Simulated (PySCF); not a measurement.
```xyz
5

N    -0.4849    0.1334   -0.2302
O     0.8928   -0.2040   -0.3272
H    -0.5884    0.5170    0.7049
H    -0.9676   -0.7604   -0.2218
H     1.1765    0.2788   -1.1073
```

Geometry: PBE0-D3(BJ)/def2-TZVP.

These are results of PySCF 2.14.0, PBE0/pcSseg-2, SCF density, gas phase, non-relativistic, not measurements.

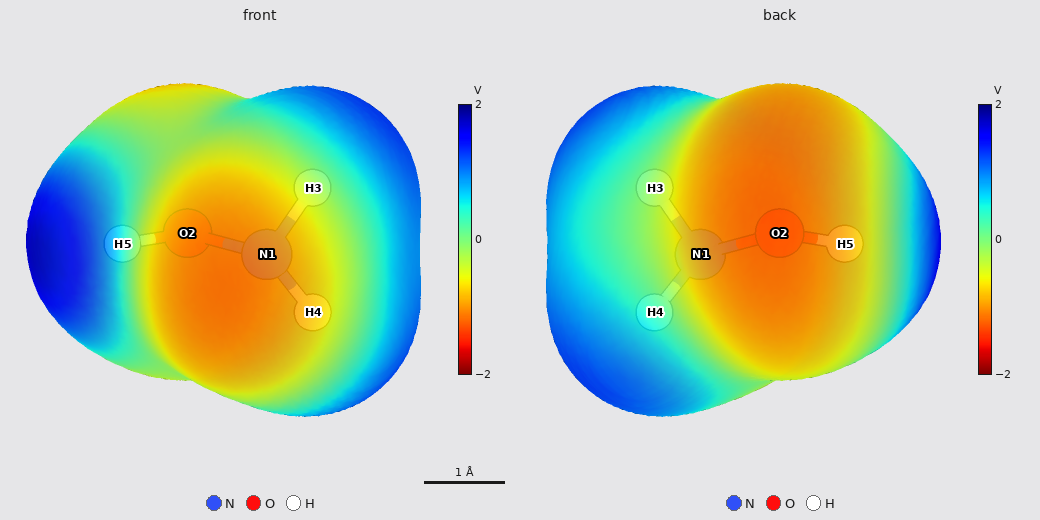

H3NO. The molecular electrostatic potential painted on the density surface at 0.001 e/bohr³, seen from the front and from behind; the colour scale runs from red (negative) to blue (positive).

Question: Where is the surface potential most negative and most positive?

Answer: The most negative region (about −1.2 V, or −28 kcal/mol for a unit charge) lies over O2, the most positive (about +1.7 V, or +39 kcal/mol for a unit charge) over H5. O2 is a likely acceptor of a hydrogen bond.

The PBE0/pcSseg-2 NMR shielding run behind this (5 atoms in its input) took 7 s of wall time on one thread of Arm Neoverse N1, with a peak memory of 0.39 GiB. The host was shared, so the time is rough.
